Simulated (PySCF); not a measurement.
NMR shielding calculation, with input and output: C3H10NPSi2

The run: NMR shielding calculation of C3H10NPSi2. Method and program: GIAO PBE0/IGLO-II NMR shielding, non-relativistic, IEF-PCM acetone (PySCF 2.14.0).

The geometry comes from this level: GFN2-xTB. It belongs to a series of runs on one base structure; here: solvent acetone; PBE0/IGLO-II; conv 1e-07. Figures and captions count atoms from 1; the log counts them from 0 in places.

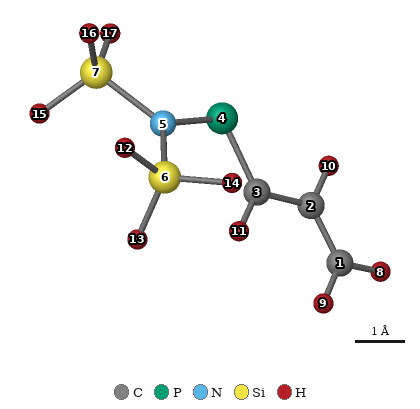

The input geometry (ball-and-stick view, seen at a tilt; atoms are numbered from 1 in the order of the input). Bond lengths as drawn: C–C 1.34 to 1.43 Å, C–H 1.08 Å, C–P 1.69 Å, H–Si 1.46 to 1.47 Å, N–P 1.70 Å and N–Si 1.75 to 1.76 Å.

**Input file**
```
{"job": {"kind": "nmr", "xc": "PBE0", "basis": "IGLO-II", "solvent": "acetone", "pop": false, "scf": {"conv": 1e-07}}, "charge": 0, "multiplicity": 1}
C      3.671223    -0.443888     0.238593
C      2.667320     0.233988    -0.322826
C      1.286968     0.012954    -0.021170
P      0.069582     0.891785    -0.795547
N     -1.381423     0.355612    -0.080577
Si    -1.492514    -0.301833     1.537873
Si    -2.820497     0.449376    -1.082231
H      4.700000    -0.256250    -0.014155
H      3.487194    -1.212783     0.971124
H      2.880449     1.001379    -1.056267
H      1.057128    -0.746754     0.716749
H     -2.863421    -0.055373     1.972125
H     -1.219846    -1.740996     1.501086
H     -0.527348     0.422670     2.360577
H     -3.308289    -0.916998    -1.275050
H     -3.811799     1.256941    -0.373916
H     -2.401725     1.062201    -2.337914
```

The first line tells a small driver script what to run in PySCF; the rest is the geometry in Å.

Run on 1 CPU thread, shared host.

Launched with:
```bash
OMP_NUM_THREADS=1 python <driver script> task.json out
```

**What the program printed**
```
final grid: 134120 points
cycle   1  E = -1094.7722589287  dE =  5.865e-01  |g| = 5.361e-01  |ddm| = 3.372e+00
cycle   2  E = -1094.7219523295  dE =  5.031e-02  |g| = 6.730e-01  |ddm| = 8.589e-01
cycle   3  E = -1094.8280151108  dE = -1.061e-01  |g| = 8.853e-02  |ddm| = 5.601e-01
cycle   4  E = -1094.8297642539  dE = -1.749e-03  |g| = 2.714e-02  |ddm| = 9.720e-02
cycle   5  E = -1094.8299220473  dE = -1.578e-04  |g| = 7.384e-03  |ddm| = 2.421e-02
cycle   6  E = -1094.8299336753  dE = -1.163e-05  |g| = 3.086e-03  |ddm| = 7.972e-03
cycle   7  E = -1094.8299360044  dE = -2.329e-06  |g| = 7.252e-04  |ddm| = 2.801e-03
cycle   8  E = -1094.8299361123  dE = -1.079e-07  |g| = 2.435e-04  |ddm| = 6.345e-04
cycle   9  E = -1094.8299361256  dE = -1.327e-08  |g| = 1.167e-04  |ddm| = 2.855e-04
converged SCF energy = -1094.8299361256

GIAO shielding tensors (ppm)
atom      isotropic    diamagn.    paramagn.     s11        s22        s33       span
  0 C       70.797     252.304    -181.507    -25.777     75.240    162.928    188.705
  1 C       47.727     252.015    -204.287    -70.353     43.260    170.275    240.628
  2 C       13.356     257.752    -244.397   -152.103     51.961    140.210    292.313
  3 P        2.540     972.745    -970.205   -310.190     75.757    242.053    552.243
  4 N      203.013     327.975    -124.963    117.938    226.795    264.306    146.367
  5 Si     402.597     882.471    -479.874    362.940    385.356    459.495     96.555
  6 Si     394.016     882.240    -488.224    354.176    371.526    456.345    102.170
  7 H       26.846      28.597      -1.751     24.559     25.965     30.015      5.456
  8 H       26.581      31.903      -5.323     23.929     25.483     30.330      6.401
  9 H       24.971      30.394      -5.423     22.420     23.822     28.671      6.251
 10 H       23.369      36.723     -13.353     15.740     23.447     30.920     15.181
 11 H       26.827      30.540      -3.713     23.218     25.861     31.401      8.183
 12 H       26.693      31.605      -4.911     23.680     24.547     31.853      8.174
 13 H       26.913      31.605      -4.692     24.056     25.825     30.858      6.802
 14 H       26.958      29.677      -2.720     23.510     25.205     32.158      8.648
 15 H       26.893      29.498      -2.605     23.551     25.103     32.026      8.475
 16 H       26.763      29.905      -3.142     23.664     26.025     30.601      6.937
```

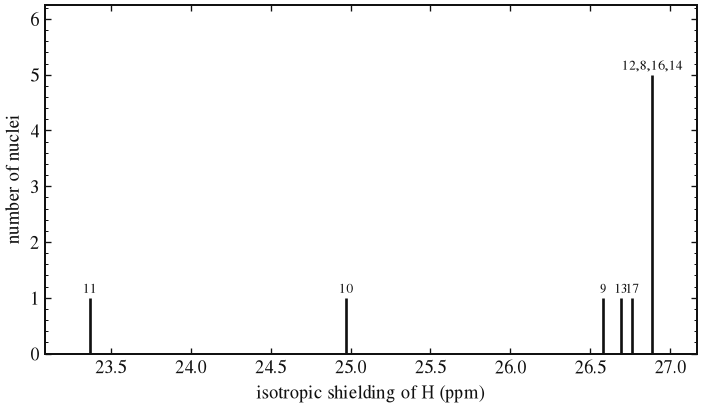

Isotropic shieldings of the hydrogen nuclei in this fixed geometry, labelled by atom number; shielding grows to the right, so chemical shift grows to the left. The least shielded is H11 (23.4 ppm), the most shielded H15 (27.0 ppm).

**Summary**

| quantity | value |
| --- | --- |
| outcome | converged |
| total energy | −1094.829936 hartree |
| HOMO | −6.02 eV |
| LUMO | −1.64 eV |
| dipole moment | 1.57 D |
| isotropic shielding, C | 13.4 to 70.8 ppm |
| isotropic shielding, P | 2.5 ppm |
| isotropic shielding, N | 203.0 ppm |
| isotropic shielding, Si | 394.0 to 402.6 ppm |
| isotropic shielding, H | 23.4 to 27.0 ppm |
| wall time | 37 s |
| peak memory | 1.1 GiB |

**Notes**

Settings chosen away from the usual ones: solvent acetone; PBE0/IGLO-II; conv 1e-07.

Hardware used: one thread of Arm Neoverse V2. The machine was shared with other jobs.
